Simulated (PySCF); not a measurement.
C₅H₁₁O₂Si (SMILES CC/C(=C\OC)O[SiH2]) (doublet)

```json
{"atom": "C", "x (Å)": "1.5556", "y (Å)": "1.8348", "z (Å)": "0.8371"}
{"atom": "C", "x (Å)": "0.6494", "y (Å)": "1.4788", "z (Å)": "-0.3413"}
{"atom": "C", "x (Å)": "0.4068", "y (Å)": "-0.0025", "z (Å)": "-0.4048"}
{"atom": "C", "x (Å)": "-0.7419", "y (Å)": "-0.5781", "z (Å)": "-0.0465"}
{"atom": "O", "x (Å)": "-1.8037", "y (Å)": "0.1519", "z (Å)": "0.4313"}
{"atom": "C", "x (Å)": "-3.0518", "y (Å)": "-0.4820", "z (Å)": "0.3012"}
{"atom": "O", "x (Å)": "1.4697", "y (Å)": "-0.7207", "z (Å)": "-0.8157"}
{"atom": "Si", "x (Å)": "1.8030", "y (Å)": "-2.2830", "z (Å)": "-1.1270"}
{"atom": "H", "x (Å)": "1.0803", "y (Å)": "1.5516", "z (Å)": "1.7732"}
{"atom": "H", "x (Å)": "1.7537", "y (Å)": "2.9039", "z (Å)": "0.8549"}
{"atom": "H", "x (Å)": "2.5028", "y (Å)": "1.3064", "z (Å)": "0.7541"}
{"atom": "H", "x (Å)": "1.1254", "y (Å)": "1.7958", "z (Å)": "-1.2724"}
{"atom": "H", "x (Å)": "-0.3131", "y (Å)": "1.9792", "z (Å)": "-0.2396"}
{"atom": "H", "x (Å)": "-0.8765", "y (Å)": "-1.6515", "z (Å)": "-0.1083"}
{"atom": "H", "x (Å)": "-3.7823", "y (Å)": "0.1784", "z (Å)": "0.7656"}
{"atom": "H", "x (Å)": "-3.0623", "y (Å)": "-1.4521", "z (Å)": "0.8115"}
{"atom": "H", "x (Å)": "-3.3163", "y (Å)": "-0.6324", "z (Å)": "-0.7515"}
{"atom": "H", "x (Å)": "1.3608", "y (Å)": "-3.1905", "z (Å)": "-0.0752"}
{"atom": "H", "x (Å)": "3.2304", "y (Å)": "-2.1792", "z (Å)": "-1.3542"}
```

Geometry: GFN2-xTB.

These are results of PySCF, UKS B3LYP, pcH-1 on C H O Si, non-relativistic, mean-field spin-orbit, GIAO, not measurements.

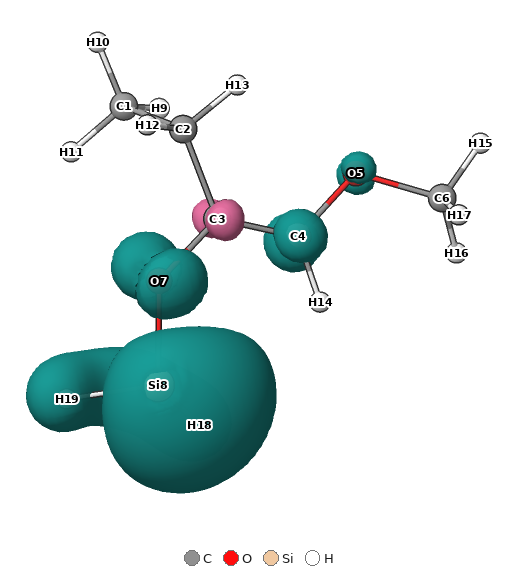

Figure 1. Isosurfaces of the spin density at +0.015 (teal) and −0.015 e/Å³ (pink), seen across its widest extent.

Question: Where is the unpaired spin?

Answer: The unpaired spin (1 electron) lies mostly on Si8 (about 0.7) and O7 (about 0.1), in electrons by Hirshfeld's partition.

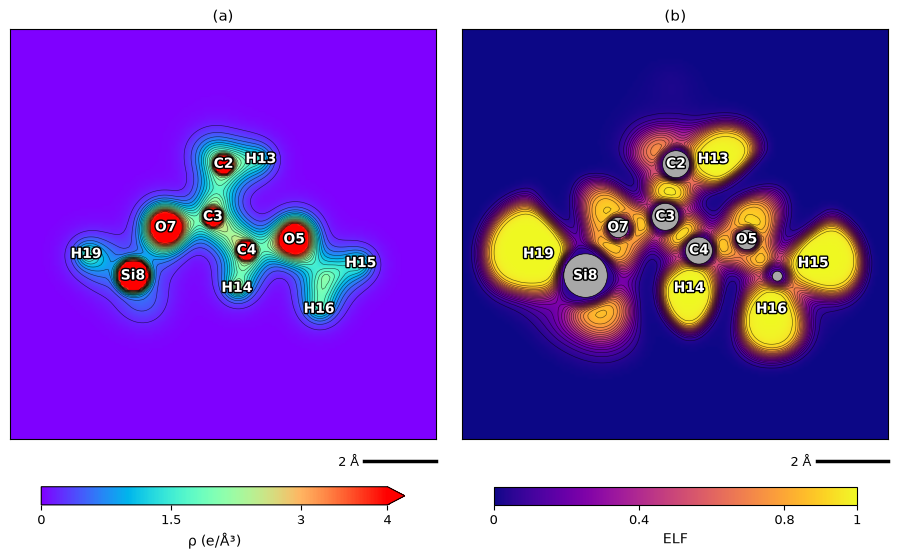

Figure 2. (a) total electron density; (b) ELF on the plane of atoms C2, C3 and O7. Grey discs cover the atomic cores in the ELF map.

Question: What do the fields say about this system?

Answer:
- The plane passes through C, O, Si and H nuclei.
- C–C (1.33 Å): ρ at the midpoint is about 2.3 e/Å³; the ELF peaks at about 0.95 between the atoms: a short, multiple covalent bond.
- C–O (1.35 Å): ρ is about 2.3 e/Å³ halfway, with its minimum of 1.9 e/Å³ about 0.5 Å from C; the ELF peaks at about 0.90 between the atoms, as expected for a polar covalent bond.
- Si–O (1.63 Å): ρ is about 1.1 e/Å³ halfway; the ELF peaks at about 0.85 between the atoms; a short, strongly polar bond.
- C–H (1.08 Å): ρ at the midpoint is about 2.1 e/Å³; the ELF climbs to about 1 towards the hydrogen, as it does in any bond to H; a covalent bond by its length.
- C–C (1.50 Å): ρ at the midpoint is about 1.7 e/Å³; the ELF peaks at about 0.95 between the atoms: a shared electron pair.
- The ELF also peaks beside O5 and O7, away from the bonds: non-bonding electrons, paired or unpaired.

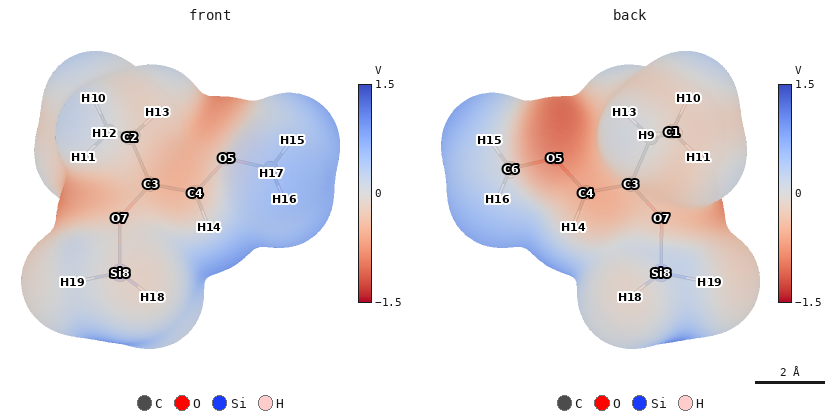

Figure 3. The molecular electrostatic potential painted on the density surface at 0.001 e/bohr³, seen from the front and from behind; the colour scale runs from red (negative) to blue (positive).

Question: Where is the surface potential most negative and most positive?

Answer: The most negative region (about −1.0 V) lies over O5, the most positive (about +0.9 V) over Si8. O5 is a likely acceptor of a hydrogen bond.

Timing: the PySCF run behind this (19 atoms in its input) took 2 min (wall time) on one thread of Arm Neoverse V1, with a peak memory of 1 GiB. The host was shared, so the time is rough.
